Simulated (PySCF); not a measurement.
**C4H8F2O2 (SMILES COCC(F)(F)OC): density, localisation and related maps**

```xyz
16

C    -2.6005    0.2367   -0.1738
O    -1.8051   -0.7862   -0.7398
C    -0.6367   -1.0742   -0.0433
C     0.4451    0.0197   -0.1259
F     0.4176    0.6424   -1.3401
F     0.1669    1.0427    0.7538
O     1.6464   -0.5163    0.1326
C     2.7539    0.3905    0.0904
H    -3.5193    0.2529   -0.7557
H    -2.8304    0.0173    0.8749
H    -2.1155    1.2142   -0.2371
H    -0.2143   -1.9737   -0.4959
H    -0.8238   -1.2529    1.0262
H     3.6234   -0.2087    0.3449
H     2.8644    0.8120   -0.9106
H     2.6205    1.1924    0.8192
```

Geometry: GFN2-xTB.

Level of theory: PySCF 2.14.0, CAM-B3LYP/def2-SVPD, SCF density, gas phase.

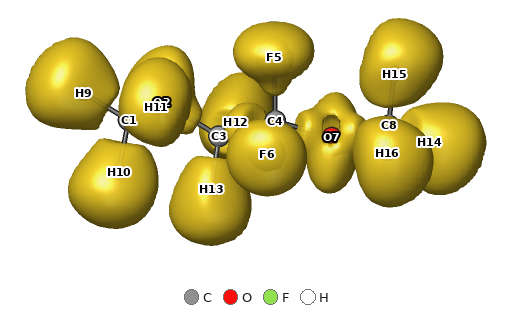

Figure 1. Isosurface of the electron localisation function at 0.75 (yellow), seen from one side. Only the valence region is drawn (cores and ρ < 0.01 e/Å³ removed).

**Describe the localisation domains.**

At this value the surface marks out one region between bonded C–C atoms (shared pairs), eight regions around hydrogen nuclei, two regions on F in which the atom's valence shell and bonds are merged and two regions on O in which the atom's valence shell and bonds are merged. Profiles from the grid: C–O (1.34 Å): the ELF peaks at about 0.90 between the atoms; a shared but strongly polarised pair. C–F (1.36 Å): the ELF peaks at about 0.85 between the atoms; a shared but strongly polarised pair.

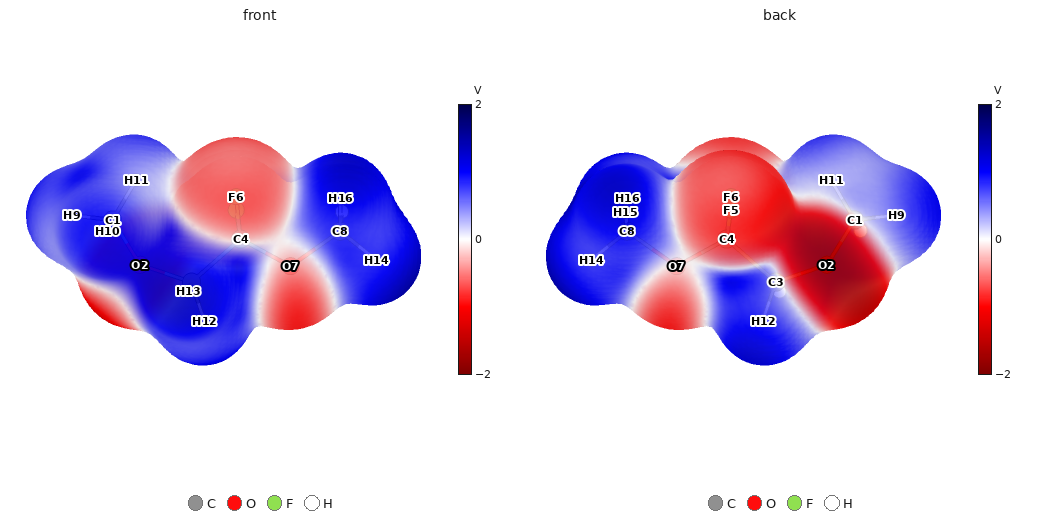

Figure 2. The molecular electrostatic potential painted on the density surface at 0.004 e/bohr³, seen from the front and from behind; the colour scale runs from red (negative) to blue (positive).

**Which sites attract a positive test charge, and which a negative one?**

A positive charge is drawn to the negative regions and a negative charge to the positive ones. The most negative region (about −1.7 V, or −39 kcal/mol for a unit charge) lies over O2, the most positive (about +1.4 V, or +32 kcal/mol for a unit charge) over C8 and H14. O2 is a likely acceptor of a hydrogen bond.

**What dipole moment does the calculation give?**

Its dipole moment is 1.66 D.

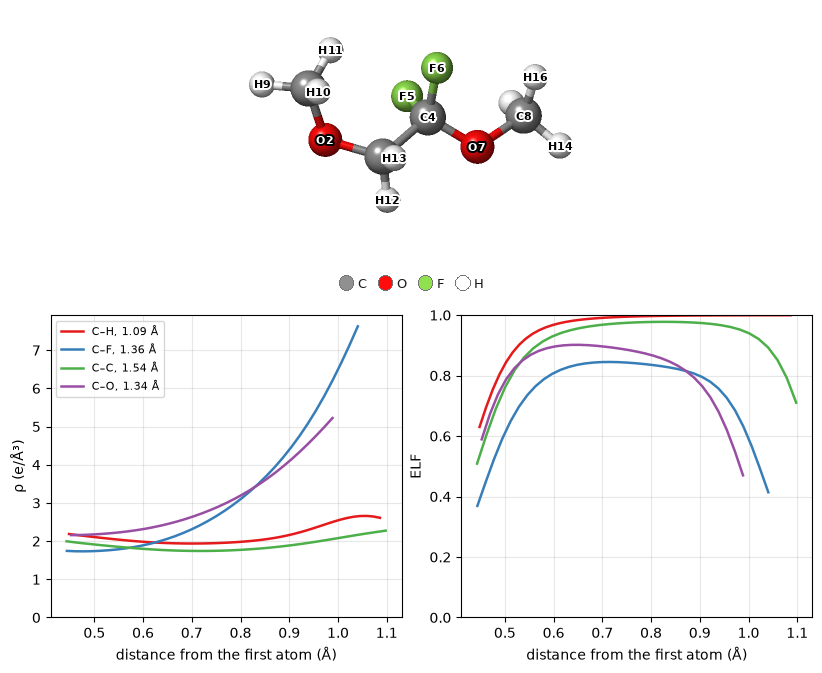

Figure 3. Electron density and electron localisation function along straight lines between neighbouring atoms. The curves leave out the atomic cores. The structure is drawn too.

**Compare the contacts.**

C–H (1.09 Å): ρ at the midpoint is about 2 e/Å³; the ELF climbs to about 1 towards the hydrogen, as it does in any bond to H: an ordinary covalent bond to hydrogen.
C–F (1.36 Å): the density is about 2.2 e/Å³ at the midpoint, with its minimum of 1.7 e/Å³ about 0.5 Å from C; the ELF peaks at about 0.85 between the atoms; a shared but strongly polarised pair.
C–C (1.54 Å): ρ at the midpoint is about 1.8 e/Å³; the ELF peaks at about 1 between the atoms: a covalent bond.
C–O (1.34 Å): the density is about 2.5 e/Å³ at the midpoint; the ELF peaks at about 0.90 between the atoms: a polar covalent bond.

Time and hardware: the TDDFT CAM-B3LYP/def2-SVPD run behind this (16 atoms in its input) needed 78 s (wall time) on one thread of Arm Neoverse V1, with a peak memory of 1 GiB. The host was shared with other jobs.
